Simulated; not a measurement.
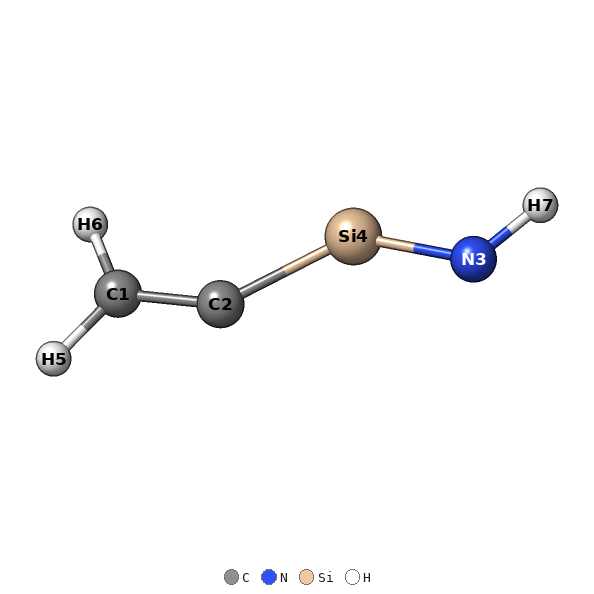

The computed structure is the end point of a PBE0-D4/def2-TZVP optimisation. No frequency run is at hand to confirm it as a minimum.

List the bonds and their lengths.

```json
{"bond": "C1–C2", "length (Å)": "1.315"}
{"bond": "C1–H5", "length (Å)": "1.092"}
{"bond": "C1–H6", "length (Å)": "1.088"}
{"bond": "C2–Si4", "length (Å)": "1.745"}
{"bond": "N3–Si4", "length (Å)": "1.592"}
{"bond": "N3–H7", "length (Å)": "1.011"}
```

The PBE0-D4/def2-TZVP run behind this (7 atoms in its input) took 24 s of wall time on 2 threads of Arm Neoverse V2. The host was shared with other jobs. The program was a development build.
